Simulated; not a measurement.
Run report: WS, single-point calculation

System: WS (F-43m, 2 atoms in the cell).
Method: DFT PBE, scalar-relativistic, plane waves, PAW, spin-polarised.

The structure was made by swapping elements on the sites of another compound; it need not be a known phase. It belongs to a series of runs on one base structure; here: zinc blende type (F-43m, No. 216).

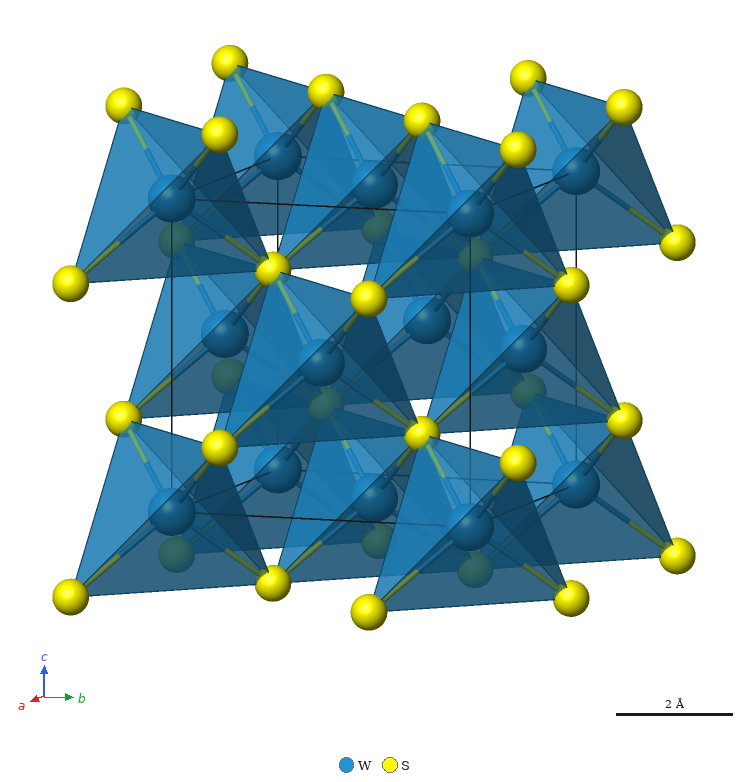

*The structure as given in the input (polyhedral view of the cell 4 times as large as that of the calculation, set on its symmetry axes, seen slightly off an axis; polyhedra are completed across the faces of the cell).*

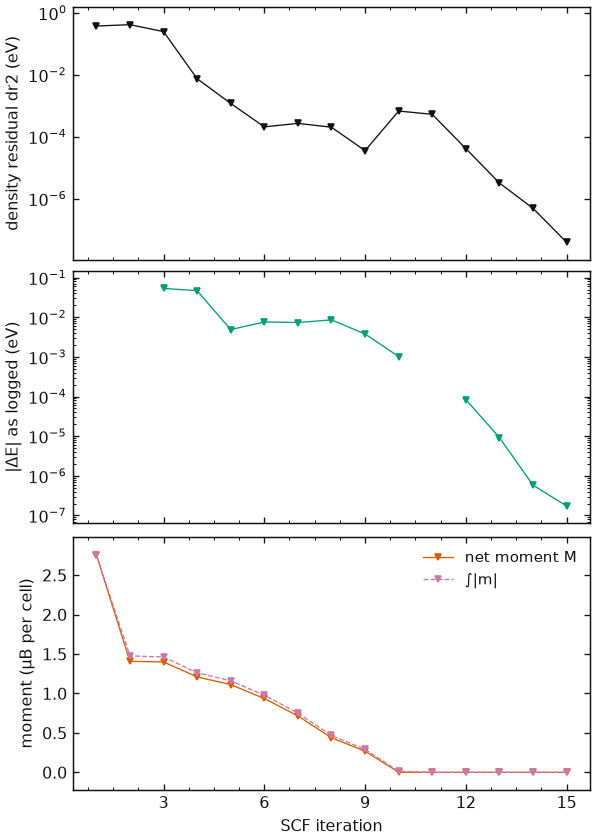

*Convergence of the self-consistent field: density residual dr2, size of the energy change and magnetic moment against the SCF iteration.*

The residual comes down, with one marked jump up, by a factor of about 20, at step 10. The net moment goes from 2.8 to 0.0 μB per cell, and ∫|m| falls to zero.

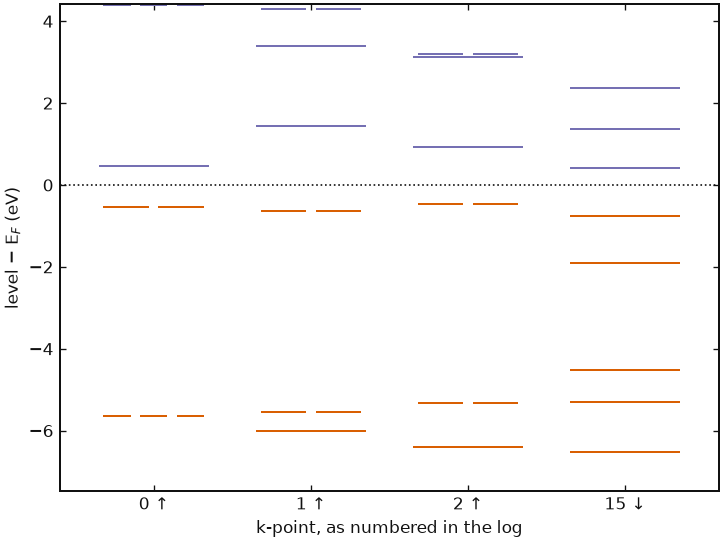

*Kohn–Sham levels near the Fermi level (dotted) at the few k-points that the log prints; levels within 0.02 eV of each other stand side by side.*

The system is metallic on the full mesh.

These pictures come from the run below.

The input:
```yaml
crystal:
  lattice:
    - [0.0, 2.7455901119, 2.7455901119]
    - [2.7455901119, 0.0, 2.7455901119]
    - [2.7455901119, 2.7455901119, 0.0]
  atoms:
    - { symbol: W, position: [0.0, 0.0, 0.0] }
    - { symbol: S, position: [0.75, 0.75, 0.75] }
basis:
  ecutwfc: 420
kpoints:
  mp_grid: { grid: [6, 6, 6] }
hamiltonian:
  xc: pbe
scf:
  occupations: { method: gaussian, width: 0.1 }
  lower_state_search: "off"
output:
  forces: true
  stress: true
  eigenvalues: true
  populations: true
magnetization:
  spin_polarized: true
```

Launched with:
```bash
dft run input.yaml --threads 1 --pin off --max-ram 2560MiB --backend cpu --events-out ev --progress --plain --runs-dir out
```

Output:
```
band count auto-derived: 16 (N_el = 20.0; filled up to band 10; 14 by the electrons, moments and atoms)
Engine: dft, x86_64-unknown-linux-gnu
Pseudopotentials: kind: paw
Pseudopotential: W, paw, valence charge 14, recommended cutoff 420 eV (normal), W.paw
Pseudopotential: S, paw, valence charge 6, recommended cutoff 420 eV (normal), S.paw
Functional definition: PBE
  parameter kappa = 0.804
  parameter beta = 0.06672455060314922
  exchange = pbe_x(kappa = kappa, mu = beta*pi^2/3)
  correlation = pbe_c(beta = beta)
Crystal: 2 atoms, lattice volume = 41.394 Å³
Basis set: ecut = 420 eV, 869 PW (Γ), exchange–correlation on 54×54×54 points (8 copies of the dense FFT grid, shifted against one another)
Bands: 16, of which v1, the nominal top of the filled ones, is band 10 counted from 1 (9 counted from 0)
Symmetry: 24 space group operations
Space group: F-43m (ITA 216), of the structure as read, at distance tolerance 3.5e-5 Å
k-points: 16 of 216 (time reversal used)
Non-local potential: W, projectors of the file, l = 0: 3, l = 1: 2, l = 2: 2, l = 3: 1
Non-local potential: S, projectors of the file, l = 0: 2, l = 1: 2, l = 2: 2
PAW form: soft (Blöchl's): semilocal exchange-correlation on the pseudo side does not see the compensation charge
PAW one-centre angular grid: W, 590 points (default); XC on 64 Gauss nodes
PAW one-centre angular grid: S, 110 points (default); XC on 64 Gauss nodes
Initial density: superposition of atomic densities (chi_scale 0.1, normalization cell, long waves kept (reshape's long-wave potential 0.00 eV rms))
Initial wavefunctions: pseudopotential atomic-orbital guess
Functional: x = pbe(κ = 0.804, μ = 0.2195149727645171), c = pbe(β = 0.06672455060314922)
iter 1 solved again at ethr=2.06e-3 eV; its pass at ethr=3.10e-3 eV (dr2=4.11e-1 eV) is discarded
SCF iter   1: F=—  HF=-11284.007202 eV  |F-HF|=—  |Δ(HF+E_count)|=         —  Δρ=5.64e-2 (↑5.64e-2 ↓5.59e-2)  dr2=3.72e-1  dr2_m=1.09e0  M=2.758 μB ∫|m|=2.758 μB  ethr=2.06e-3  ⟨swp⟩=1.1  Hψ=1828  notcnv=0
Mixer restart at iter 1: flushing history
SCF iter   2: F=—  HF=-11285.694591 eV  |F-HF|=—  |Δ(HF+E_count)|=         —  Δρ=3.01e-2 (↑3.01e-2 ↓2.99e-2)  dr2=4.11e-1  dr2_m=2.04e-1  M=1.407 μB ∫|m|=1.476 μB  β_m=0.30  ethr=1.86e-3  ⟨swp⟩=4.2  Hψ=1530  notcnv=0  defer=1
preconditioner: auto → Kerker (q_TF=auto, 2.417 Å⁻¹)  [metal: Δε(μ)=0.043 eV  Ē_g=10.004 eV  σ=0.100 eV  W_gap=0.24  n_scr=14 (ndim 8)  ℏωp=20.0 eV  f_vac=0.000  D(μ)=1.91/eV (n_scr^D=14)]
spin=Collinear: Kerker preconditioning applied to the charge; magnetization (m = ρ↑ − ρ↓) channel mixes plain (no charge-response kernel on spin).
SCF iter   3: F=—  HF=-11285.748008 eV  |F-HF|=—  |Δ(HF+E_count)|=   5.34e-2  Δρ=2.20e-2 (↑2.18e-2 ↓2.20e-2)  dr2=2.46e-1  dr2_m=1.02e-1  M=1.399 μB ∫|m|=1.462 μB  β_m=0.65  ethr=1.86e-3  ⟨swp⟩=1.0  Hψ=768  notcnv=0
SCF iter   4: F=—  HF=-11285.794842 eV  |F-HF|=—  |Δ(HF+E_count)|=   4.68e-2  Δρ=3.75e-3 (↑3.75e-3 ↓3.47e-3)  dr2=7.40e-3  dr2_m=3.61e-3  M=1.210 μB ∫|m|=1.263 μB  β_m=0.69  ethr=1.23e-3  ⟨swp⟩=2.4  Hψ=734  notcnv=0  defer=7
SCF iter   5: F=—  HF=-11285.799725 eV  |F-HF|=—  |Δ(HF+E_count)|=   4.88e-3  Δρ=2.74e-3 (↑2.74e-3 ↓2.32e-3)  dr2=1.18e-3  dr2_m=2.08e-3  M=1.112 μB ∫|m|=1.161 μB  β_m=0.85  ethr=3.70e-5  ⟨swp⟩=2.1  Hψ=739  notcnv=0  defer=25
SCF iter   6: F=—  HF=-11285.807337 eV  |F-HF|=—  |Δ(HF+E_count)|=   7.61e-3  Δρ=2.35e-3 (↑2.35e-3 ↓1.84e-3)  dr2=2.06e-4  dr2_m=1.63e-3  M=0.936 μB ∫|m|=0.978 μB  β_m=0.92  ethr=5.92e-6  ⟨swp⟩=2.0  Hψ=803  notcnv=0  defer=26
SCF iter   7: F=—  HF=-11285.814684 eV  |F-HF|=—  |Δ(HF+E_count)|=   7.35e-3  Δρ=2.24e-3 (↑2.24e-3 ↓1.75e-3)  dr2=2.67e-4  dr2_m=1.47e-3  M=0.715 μB ∫|m|=0.751 μB  β_m=0.96  ethr=1.03e-6  ⟨swp⟩=3.3  Hψ=997  notcnv=0  defer=28
SCF iter   8: F=—  HF=-11285.823273 eV  |F-HF|=—  |Δ(HF+E_count)|=   8.59e-3  Δρ=1.79e-3 (↑1.79e-3 ↓1.44e-3)  dr2=2.01e-4  dr2_m=9.70e-4  M=0.439 μB ∫|m|=0.467 μB  β_m=0.18  ethr=1.03e-6  ⟨swp⟩=3.2  Hψ=961  notcnv=0  defer=29
SCF iter   9: F=—  HF=-11285.827064 eV  |F-HF|=—  |Δ(HF+E_count)|=   3.79e-3  Δρ=7.76e-4 (↑5.26e-4 ↓7.76e-4)  dr2=3.52e-5  dr2_m=1.43e-4  M=0.268 μB ∫|m|=0.291 μB  β_m=0.71  ethr=1.01e-6  ⟨swp⟩=2.6  Hψ=1014  notcnv=0  defer=45
SCF iter  10: F=—  HF=-11285.826042 eV  |F-HF|=—  |Δ(HF+E_count)|=   1.02e-3  Δρ=1.42e-3 (↑8.70e-4 ↓1.42e-3)  dr2=6.69e-4  dr2_m=2.37e-4  M=0.002 μB ∫|m|=0.014 μB  β_m=0.85  ethr=1.76e-7  ⟨swp⟩=3.5  Hψ=1221  notcnv=0  defer=47  recentre
Mixer restart at iter 10: flushing history
SCF iter  11: F=—  HF=-11285.826579 eV  |F-HF|=—  |Δ(HF+E_count)|=         —  Δρ=7.36e-4 (↑7.36e-4 ↓7.36e-4)  dr2=5.23e-4  dr2_m=0.00e0  M=0.000 μB ∫|m|=0.000 μB  β_m=0.85  ethr=1.76e-7  ⟨swp⟩=4.9  Hψ=1024  notcnv=0  defer=20
SCF iter  12: F=—  HF=-11285.826495 eV  |F-HF|=—  |Δ(HF+E_count)|=   8.39e-5  Δρ=1.96e-4 (↑1.96e-4 ↓1.96e-4)  dr2=4.11e-5  dr2_m=0.00e0  M=0.000 μB ∫|m|=0.000 μB  β_m=0.86  ethr=1.76e-7  ⟨swp⟩=2.0  Hψ=549  notcnv=0  defer=16
SCF iter  13: F=—  HF=-11285.826486 eV  |F-HF|=—  |Δ(HF+E_count)|=   9.21e-6  Δρ=5.11e-5 (↑5.11e-5 ↓5.11e-5)  dr2=3.18e-6  dr2_m=0.00e0  M=0.000 μB ∫|m|=0.000 μB  β_m=0.89  ethr=1.76e-7  ⟨swp⟩=2.0  Hψ=312  notcnv=0  defer=16
SCF iter  14: F=—  HF=-11285.826487 eV  |F-HF|=—  |Δ(HF+E_count)|=   5.81e-7  Δρ=1.92e-5 (↑1.92e-5 ↓1.92e-5)  dr2=4.83e-7  dr2_m=0.00e0  M=0.000 μB ∫|m|=0.000 μB  β_m=0.95  ethr=1.59e-8  ⟨swp⟩=2.0  Hψ=314  notcnv=0  defer=16
SCF iter  15: F=-11285.826487 eV  HF=-11285.826487 eV  |F-HF|=1.68e-8  |Δ(HF+E_count)|=   1.73e-7  Δρ=4.01e-6 (↑4.01e-6 ↓4.01e-6)  dr2=3.87e-8  dr2_m=0.00e0  M=0.000 μB ∫|m|=0.000 μB  ethr=5.00e-10  ⟨swp⟩=7.2  Hψ=1120  notcnv=0
SCF 1 converged in 15 iterations: F = -11285.826487 eV  dr2 = 3.87e-8
  greatest PAW one-centre occupation: 0.999 electrons in one spin orbital (limit 2), on the W atom at site 0 (counted from 0), in its partial waves of l = 0
SCF converged after 15 iterations
Magnetization: 0.0000 μB (10.0000 up, 10.0000 down)
Absolute magnetization: 0.0000 μB (∫|ρ↑−ρ↓|)
Spin contamination: 0.0000 ħ² per cell (⟨S²⟩ above its minimum at these occupations)
Per-site moments (μB) at R_I (Å): [(0.0, 0.9808221989299631), (0.0, 0.9808221989299631)]
Free energy (F): -11285.826487 eV
Harris-Foulkes:  -11285.826487 eV  (|F-HF|=1.68e-8)
Internal energy: -11285.811252 eV  (E = F + TS)
E sigma→0 (E₀):  -11285.818869 eV
Entropy (-TS):   -0.015235 eV (-7.617 meV/atom)
Fermi energy:    11.671242 eV
--- Per-component energies (eV) ---
  E_band       = -210.482669
  E_kinetic    = 556.803031
  E_local      = -1209.536357  (includes V_loc(G=0)·N_el)
  E_nonlocal   = 30.513256
  E_hartree    = 433.097893
  E_xc         = -361.704287
  E_vxc        = -323.290517  (∫ρ·V_xc dr)
  E_paw        = -9163.671715  (= ΣΔE_a)
  E_vpaw       = -131.163019  (= ΣTr[D̂ρ^β])
  E_aug_tail   = -0.000064  (compensation charges beyond the density's cutoff)
  E_ewald      = -1571.313010
  E_smearing   = -0.015235  (= −TS)
  E_closure    = 0.000000  (closes the sum)
  Σ components = -11285.826487   (vs F -11285.826487, Δ=0.00e0)
--- Forces (eV/Å), atoms counted from 1 ---
  atom   1  W      0.00000000    -0.00000000     0.00000000
  atom   2  S      0.00000000    -0.00000000    -0.00000000
  max |Σ_I F_I| component: 1.97e-16 eV/Å
--- Stress (GPa, compression-positive) ---
      -11.269365       0.000000       0.000000
       -0.000000     -11.269365      -0.000000
        0.000000      -0.000000     -11.269365
  P = ⅓ Tr σ = -11.2694 GPa (-112.694 kbar)
--- Band table (eV; the first three rows and the last of 32) ---
  k-point 0 ↑: bands = ["-62.3873", "-26.6675", "-26.6675", "-26.6675", "-3.5608", "6.0193", "6.0193", "6.0193", "11.1436", "11.1436", "12.1441", "16.0767", "16.0767", "16.0767", "19.1148", "19.1148"]
  k-point 1 ↑: bands = ["-62.3870", "-26.6819", "-26.6696", "-26.6696", "-3.3630", "5.6672", "6.1380", "6.1380", "11.0436", "11.0436", "13.1009", "15.0698", "15.9672", "15.9672", "17.9694", "19.2818"]
  k-point 2 ↑: bands = ["-62.3864", "-26.7107", "-26.6740", "-26.6740", "-2.9525", "5.2696", "6.3442", "6.3442", "11.2012", "11.2012", "12.5940", "14.8087", "14.8785", "14.8785", "17.9784", "20.2571"]
  k-point 15 ↓: bands = ["-62.3857", "-26.7180", "-26.6954", "-26.6884", "-2.4612", "5.1580", "6.3618", "7.1483", "9.7551", "10.9238", "12.0825", "13.0456", "14.0348", "18.7076", "18.7515", "20.1958"]
--- Löwdin populations: 2 sites ---
  site symbol       q [e]    m [muB]
     0      W     13.7715     0.0000
     1      S      5.9622     0.0000
  spilling = 0.013315 (of n_electrons = 20.000000)
```

Results in brief:

- outcome: converged
- space group (tolerance 0.01 Å): F-43m (216)
- electrons treated: 20
- free energy: −11285.8265 eV
- Fermi energy: 11.671 eV
- gap on the k-point mesh: none (metallic)
- net moment of the cell: 0.00 μB
- integrated absolute moment: 0.00 μB
- pressure: −11.27 GPa
- largest force (length of the vector): under 0.001 eV/Å
- hardware: 1 thread of Intel Xeon (Sapphire Rapids), 32 GiB of memory available, shared host
- wall time: 1.6 s
- peak memory: 0.36 GiB

Remarks:

Notes on the run: spin is on but no starting moments are given; the state was not tested for a lower one. Spin–orbit coupling is left out, which matters for W. The cell is under a tension of 11.3 GPa at this level, so it is not at its equilibrium volume.
